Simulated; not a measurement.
# Structure of Zn₄SeS₃

Zn₄SeS₃ (space group P4̄3m, No. 215), with a = 5.364 Å. Cell and atoms were relaxed with LDA.

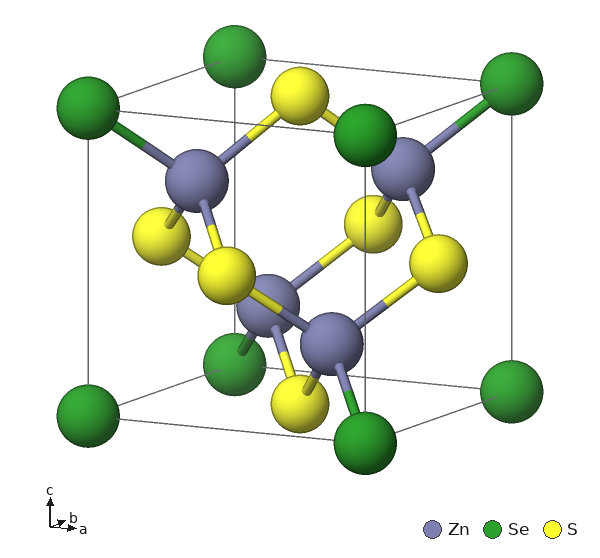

An atom on a face belongs half to this cell, one on an edge a quarter and one at a corner an eighth, since the neighbouring cells share it. That gives:

| element | place | drawn | share of each | atoms |
| --- | --- | --- | --- | --- |
| Zn | inside | 4 | 1 | 4 |
| Se | at a corner | 8 | 1/8 | 1 |
| S | on a face | 6 | 1/2 | 3 |

So the cell holds 4 Zn, 1 Se and 3 S, which is one formula unit of Zn₄SeS₃.

Its volume is 154.32 Å³ and the atoms in it weigh 436.67 u, so the density is 436.67 × 1.6605 / 154.32 = 4.70 g/cm³.

The structure was constructed for the calculation and doesn't come from an experiment.

Measured cost: 21 s on 4 threads of Arm Neoverse V2, shared host (cell relaxation, LDA, Zn4SeS3, 8 atoms, k-mesh 6×6×6, cutoff 420 eV).
